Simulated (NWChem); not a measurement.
**Run report: C₃H₂F₄, single-point calculation (part 2 of 2)**

The same run, continued: C₃H₂F₄; HF/STO-3G, RHF (NWChem 7.3.0). A bond length was changed on purpose from its optimised value.

Geometry of the input (Å):
```
C  0.1460  -1.3727  1.2096
C  -0.0300  -0.9562  -0.0257
F  -0.2211  -1.7836  -1.0500
C  -0.0505  0.9093  -0.6152
F  -1.2189  1.2168  -1.1842
F  0.1433  1.7397  0.4076
F  0.9056  1.1340  -1.5198
H  0.1408  -2.4299  1.4380
H  0.2969  -0.6562  2.0028
```

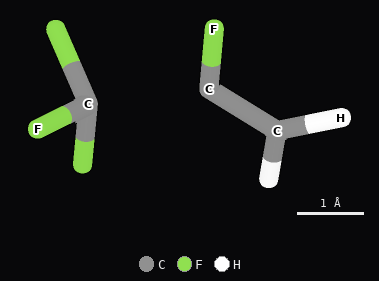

**Figure 1.** The structure as given in the input (stick view, seen at a tilt). Sticks are drawn by distance; a stretched bond gets none, so the picture shows separate pieces.

### Output, continued
```
 Vector   14  Occ=2.000000D+00  E=-7.338412D-01
              MO Center= -1.8D-02, -5.0D-01, -5.8D-02, r^2= 3.9D+00
   Bfn.  Coefficient  Atom+Function         Bfn.  Coefficient  Atom+Function
  ----- ------------  ---------------      ----- ------------  ---------------
     7      0.402137  2 C  s                 19     -0.294012  4 C  py
     2     -0.278767  1 C  s                 14      0.268509  3 F  py
    12     -0.262064  3 F  s                 30      0.230262  6 F  pz
    15      0.190620  3 F  pz                36     -0.180268  8 H  s
    34     -0.170684  7 F  py                 5     -0.163288  1 C  pz

 Vector   15  Occ=2.000000D+00  E=-6.785174D-01
              MO Center= -3.5D-02,  1.2D+00, -5.8D-01, r^2= 2.2D+00
   Bfn.  Coefficient  Atom+Function         Bfn.  Coefficient  Atom+Function
  ----- ------------  ---------------      ----- ------------  ---------------
    20      0.439823  4 C  pz                29     -0.392614  6 F  py
    33      0.391850  7 F  px                23     -0.335495  5 F  px
    27     -0.269035  6 F  s                 25      0.215411  5 F  pz
    30     -0.184695  6 F  pz                22      0.155065  5 F  s
    32      0.155488  7 F  s

 Vector   16  Occ=2.000000D+00  E=-6.773711D-01
              MO Center= -7.2D-02,  1.2D+00, -8.3D-01, r^2= 1.8D+00
   Bfn.  Coefficient  Atom+Function         Bfn.  Coefficient  Atom+Function
  ----- ------------  ---------------      ----- ------------  ---------------
    18      0.450615  4 C  px                28      0.422200  6 F  px
    35      0.408748  7 F  pz                25     -0.354821  5 F  pz
    22      0.256424  5 F  s                 32     -0.256165  7 F  s
    23     -0.226331  5 F  px

 Vector   17  Occ=2.000000D+00  E=-6.738943D-01
              MO Center= -1.9D-02, -1.3D-01, -1.6D-01, r^2= 3.9D+00
   Bfn.  Coefficient  Atom+Function         Bfn.  Coefficient  Atom+Function
  ----- ------------  ---------------      ----- ------------  ---------------
    15      0.356387  3 F  pz                19      0.321016  4 C  py
    24      0.296433  5 F  py                34      0.296681  7 F  py
    30     -0.294634  6 F  pz                 9     -0.237309  2 C  py
     5     -0.223795  1 C  pz                37     -0.220366  9 H  s
     7      0.193374  2 C  s                 12     -0.190622  3 F  s

 Vector   18  Occ=2.000000D+00  E=-5.954079D-01
              MO Center=  1.8D-02, -1.6D+00,  4.3D-01, r^2= 2.2D+00
   Bfn.  Coefficient  Atom+Function         Bfn.  Coefficient  Atom+Function
  ----- ------------  ---------------      ----- ------------  ---------------
    14      0.407286  3 F  py                10     -0.380318  2 C  pz
    36      0.354568  8 H  s                  4     -0.348907  1 C  py
     5      0.261287  1 C  pz                12     -0.192742  3 F  s
    15      0.167441  3 F  pz

 Vector   19  Occ=2.000000D+00  E=-5.803847D-01
              MO Center= -2.6D-02, -8.2D-01, -3.0D-02, r^2= 3.8D+00
   Bfn.  Coefficient  Atom+Function         Bfn.  Coefficient  Atom+Function
  ----- ------------  ---------------      ----- ------------  ---------------
    14      0.517829  3 F  py                 4      0.304120  1 C  py
    34      0.266682  7 F  py                37      0.266003  9 H  s
    24      0.264005  5 F  py                29      0.211915  6 F  py
    36     -0.203979  8 H  s                 15     -0.200489  3 F  pz
     5      0.160680  1 C  pz                10     -0.153623  2 C  pz

 Vector   20  Occ=2.000000D+00  E=-5.690430D-01
              MO Center= -1.7D-01, -1.6D+00, -7.9D-01, r^2= 9.9D-01
   Bfn.  Coefficient  Atom+Function         Bfn.  Coefficient  Atom+Function
  ----- ------------  ---------------      ----- ------------  ---------------
    13      0.838493  3 F  px                 8      0.354324  2 C  px

 Vector   21  Occ=2.000000D+00  E=-5.298814D-01
              MO Center=  1.4D-02,  1.4D+00, -4.0D-01, r^2= 1.9D+00
   Bfn.  Coefficient  Atom+Function         Bfn.  Coefficient  Atom+Function
  ----- ------------  ---------------      ----- ------------  ---------------
    29      0.641532  6 F  py                25      0.363648  5 F  pz
    30     -0.340181  6 F  pz                35      0.295734  7 F  pz
    34     -0.268943  7 F  py                33      0.257527  7 F  px
    24     -0.235954  5 F  py                23     -0.172505  5 F  px

 Vector   22  Occ=2.000000D+00  E=-5.284428D-01
              MO Center= -1.2D-01,  1.2D+00, -1.1D+00, r^2= 1.9D+00
   Bfn.  Coefficient  Atom+Function         Bfn.  Coefficient  Atom+Function
  ----- ------------  ---------------      ----- ------------  ---------------
    24      0.644416  5 F  py                34     -0.638143  7 F  py
    28     -0.377696  6 F  px

 Vector   23  Occ=2.000000D+00  E=-5.053860D-01
              MO Center= -3.9D-02, -1.4D+00,  3.0D-02, r^2= 2.6D+00
   Bfn.  Coefficient  Atom+Function         Bfn.  Coefficient  Atom+Function
  ----- ------------  ---------------      ----- ------------  ---------------
    15      0.641717  3 F  pz                37      0.341979  9 H  s
    14     -0.315787  3 F  py                 5      0.283472  1 C  pz
     4      0.243542  1 C  py                36     -0.184825  8 H  s
     9     -0.153179  2 C  py

 Vector   24  Occ=2.000000D+00  E=-4.998544D-01
              MO Center= -4.7D-02,  1.4D+00, -7.2D-01, r^2= 1.9D+00
   Bfn.  Coefficient  Atom+Function         Bfn.  Coefficient  Atom+Function
  ----- ------------  ---------------      ----- ------------  ---------------
    28      0.600155  6 F  px                25      0.509897  5 F  pz
    35     -0.431511  7 F  pz                33     -0.331879  7 F  px
    24      0.187629  5 F  py                23     -0.169527  5 F  px
    34     -0.169091  7 F  py

 Vector   25  Occ=2.000000D+00  E=-4.856126D-01
              MO Center= -4.9D-02,  1.4D+00, -7.1D-01, r^2= 1.9D+00
   Bfn.  Coefficient  Atom+Function         Bfn.  Coefficient  Atom+Function
  ----- ------------  ---------------      ----- ------------  ---------------
    30      0.580221  6 F  pz                25      0.493928  5 F  pz
    35      0.489108  7 F  pz                34      0.271569  7 F  py
    24      0.268539  5 F  py

 Vector   26  Occ=2.000000D+00  E=-4.841634D-01
              MO Center= -8.2D-02,  1.3D+00, -9.0D-01, r^2= 1.9D+00
   Bfn.  Coefficient  Atom+Function         Bfn.  Coefficient  Atom+Function
  ----- ------------  ---------------      ----- ------------  ---------------
    33      0.574646  7 F  px                23      0.561342  5 F  px
    28      0.503397  6 F  px                34     -0.185106  7 F  py
    25     -0.167415  5 F  pz

 Vector   27  Occ=2.000000D+00  E=-3.443512D-01
              MO Center= -6.1D-02, -4.0D-02, -4.5D-01, r^2= 2.9D+00
   Bfn.  Coefficient  Atom+Function         Bfn.  Coefficient  Atom+Function
  ----- ------------  ---------------      ----- ------------  ---------------
    14     -0.415301  3 F  py                 9      0.413160  2 C  py
    29      0.347330  6 F  py                19     -0.338652  4 C  py
    24      0.337297  5 F  py                34      0.335309  7 F  py
     7      0.221656  2 C  s                 17      0.168955  4 C  s
    36      0.169547  8 H  s

 Vector   28  Occ=2.000000D+00  E=-3.223056D-01
              MO Center=  2.6D-02, -1.3D+00,  4.2D-01, r^2= 1.5D+00
   Bfn.  Coefficient  Atom+Function         Bfn.  Coefficient  Atom+Function
  ----- ------------  ---------------      ----- ------------  ---------------
     3      0.642967  1 C  px                 8      0.504154  2 C  px
    13     -0.458885  3 F  px

 Vector   29  Occ=0.000000D+00  E= 2.962615D-01
              MO Center= -3.3D-02, -6.1D-02, -2.7D-01, r^2= 1.7D+00
   Bfn.  Coefficient  Atom+Function         Bfn.  Coefficient  Atom+Function
  ----- ------------  ---------------      ----- ------------  ---------------
    19      0.649685  4 C  py                 7      0.621751  2 C  s
     9      0.613998  2 C  py                17     -0.570272  4 C  s
    36      0.222178  8 H  s                 29     -0.212845  6 F  py
    14     -0.203521  3 F  py                20     -0.200930  4 C  pz
    24     -0.193479  5 F  py                34     -0.189525  7 F  py

 Vector   30  Occ=0.000000D+00  E= 3.063678D-01
              MO Center=  4.2D-02, -1.1D+00,  4.9D-01, r^2= 1.4D+00
   Bfn.  Coefficient  Atom+Function         Bfn.  Coefficient  Atom+Function
  ----- ------------  ---------------      ----- ------------  ---------------
     8     -0.805563  2 C  px                 3      0.772218  1 C  px
    13      0.247748  3 F  px

 Vector   31  Occ=0.000000D+00  E= 5.497218D-01
              MO Center= -3.8D-02, -6.1D-01, -1.7D-01, r^2= 2.8D+00
   Bfn.  Coefficient  Atom+Function         Bfn.  Coefficient  Atom+Function
  ----- ------------  ---------------      ----- ------------  ---------------
    20      0.551946  4 C  pz                 7     -0.498933  2 C  s
    15      0.460091  3 F  pz                10      0.432477  2 C  pz
    12      0.390215  3 F  s                  9      0.381578  2 C  py
    14      0.376353  3 F  py                37     -0.377364  9 H  s
    36      0.366825  8 H  s                  4      0.357148  1 C  py

 Vector   32  Occ=0.000000D+00  E= 6.046378D-01
              MO Center= -7.1D-02,  9.4D-01, -7.4D-01, r^2= 1.2D+00
   Bfn.  Coefficient  Atom+Function         Bfn.  Coefficient  Atom+Function
  ----- ------------  ---------------      ----- ------------  ---------------
    18      1.058295  4 C  px                35     -0.442688  7 F  pz
    23      0.390235  5 F  px                22      0.358959  5 F  s
    32     -0.356130  7 F  s                 25      0.338467  5 F  pz
    33      0.273775  7 F  px                28     -0.230231  6 F  px
     8     -0.182885  2 C  px                20     -0.161779  4 C  pz

 Vector   33  Occ=0.000000D+00  E= 6.185493D-01
              MO Center=  3.4D-04,  2.7D-01, -1.4D-01, r^2= 2.8D+00
   Bfn.  Coefficient  Atom+Function         Bfn.  Coefficient  Atom+Function
  ----- ------------  ---------------      ----- ------------  ---------------
    20      0.813846  4 C  pz                37      0.492921  9 H  s
     7      0.438263  2 C  s                  2     -0.417380  1 C  s
    29      0.362484  6 F  py                27     -0.348696  6 F  s
     4     -0.335185  1 C  py                30      0.336831  6 F  pz
    19      0.300202  4 C  py                15     -0.292663  3 F  pz

 Vector   34  Occ=0.000000D+00  E= 6.536899D-01
              MO Center= -5.8D-02,  1.3D+00, -7.7D-01, r^2= 1.0D+00
   Bfn.  Coefficient  Atom+Function         Bfn.  Coefficient  Atom+Function
  ----- ------------  ---------------      ----- ------------  ---------------
    17      0.970535  4 C  s                 19      0.642492  4 C  py
    23     -0.496217  5 F  px                30      0.463608  6 F  pz
    33      0.411211  7 F  px                22     -0.361094  5 F  s
    32     -0.362242  7 F  s                 27     -0.348019  6 F  s
    35     -0.340347  7 F  pz                20     -0.234972  4 C  pz

 Vector   35  Occ=0.000000D+00  E= 6.802469D-01
              MO Center=  1.9D-01, -1.5D+00,  1.5D+00, r^2= 1.6D+00
   Bfn.  Coefficient  Atom+Function         Bfn.  Coefficient  Atom+Function
  ----- ------------  ---------------      ----- ------------  ---------------
     2      1.231455  1 C  s                 36     -0.958499  8 H  s
    37     -0.806923  9 H  s                  5      0.514755  1 C  pz
     4     -0.269585  1 C  py                 1     -0.190477  1 C  s
    10     -0.188337  2 C  pz                20      0.175538  4 C  pz

 Vector   36  Occ=0.000000D+00  E= 8.777062D-01
              MO Center=  9.7D-02, -1.4D+00,  8.9D-01, r^2= 1.7D+00
   Bfn.  Coefficient  Atom+Function         Bfn.  Coefficient  Atom+Function
  ----- ------------  ---------------      ----- ------------  ---------------
     4      0.957409  1 C  py                37     -0.748565  9 H  s
    36      0.685474  8 H  s                  9     -0.644260  2 C  py
     5      0.525048  1 C  pz                 7      0.378493  2 C  s
    15     -0.321001  3 F  pz                12     -0.303393  3 F  s
    14     -0.198280  3 F  py                10     -0.193370  2 C  pz

 Vector   37  Occ=0.000000D+00  E= 9.937307D-01
              MO Center=  5.5D-02, -1.1D+00,  5.6D-01, r^2= 9.2D-01
   Bfn.  Coefficient  Atom+Function         Bfn.  Coefficient  Atom+Function
  ----- ------------  ---------------      ----- ------------  ---------------
    10      1.134577  2 C  pz                 5      1.020028  1 C  pz
     2     -0.949780  1 C  s                  7      0.923766  2 C  s
     4     -0.475504  1 C  py                 9     -0.264391  2 C  py
    14      0.180129  3 F  py                 8      0.166206  2 C  px

 center of mass
 --------------
 x =  -0.10278933 y =   0.39256752 z =  -0.88316879

 moments of inertia (a.u.)
 ------------------
        1119.244561848537          -6.048890008436         -25.715504890221
          -6.048890008436         511.207760811187         111.378853884567
         -25.715504890221         111.378853884567         930.821280790898

  Mulliken analysis of the total density
  --------------------------------------

    Atom       Charge   Shell Charges
 -----------   ------   -------------------------------------------------------
    1 C    6     6.18   1.99  1.14  3.04
    2 C    6     5.87   1.99  1.20  2.68
    3 F    9     9.12   2.00  1.94  5.18
    4 C    6     5.55   1.99  1.15  2.40
    5 F    9     9.15   2.00  1.94  5.21
    6 F    9     9.15   2.00  1.94  5.21
    7 F    9     9.15   2.00  1.94  5.21
    8 H    1     0.92   0.92
    9 H    1     0.92   0.92

       Multipole analysis of the density wrt the origin
       ------------------------------------------------

     L   x y z        total         open         nuclear
     -   - - -        -----         ----         -------
     0   0 0 0     -0.000000      0.000000     56.000000

     1   1 0 0      0.045691      0.000000     -5.080156
     1   0 1 0     -0.139301      0.000000     17.308866
     1   0 0 1      0.326310      0.000000    -43.962198

     2   2 0 0    -25.307818      0.000000     77.255488
     2   1 1 0     -0.120604      0.000000     -0.561232
     2   1 0 1      0.004319      0.000000     18.807535
     2   0 2 0    -24.952564      0.000000    388.723767
     2   0 1 1     -0.849191      0.000000    -82.932848
     2   0 0 2    -25.106629      0.000000    221.261522

 Task  times  cpu:        1.5s     wall:        1.5s
 Total times  cpu:        1.5s     wall:        1.5s
```

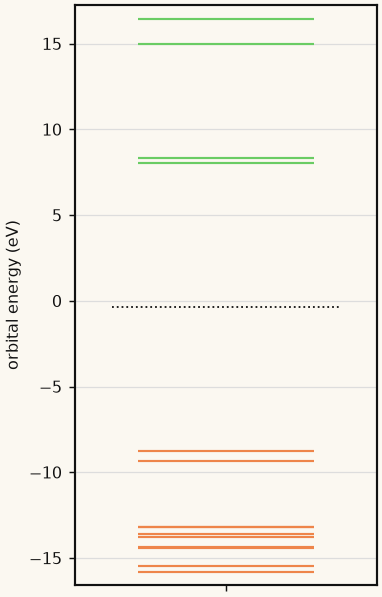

**Figure 2.** Orbital energies near the frontier; the dotted line parts filled from empty levels, and levels within 0.02 eV of each other stand side by side. Highest filled −8.77 eV, lowest empty 8.06 eV, 16.83 eV apart.

### Key numbers

| quantity | value |
| --- | --- |
| outcome | converged |
| total energy | −505.437708 hartree |
| basis functions | 37 |
| SCF solution under orbital rotations | stable |
| HOMO | −8.77 eV |
| LUMO | 8.06 eV |
| dipole moment | 0.91 D |
| hardware | 1 thread of AMD EPYC (Zen 5), 16 GiB of memory available, shared host |
| wall time | 2 s |
| peak memory | 0.1 GiB |
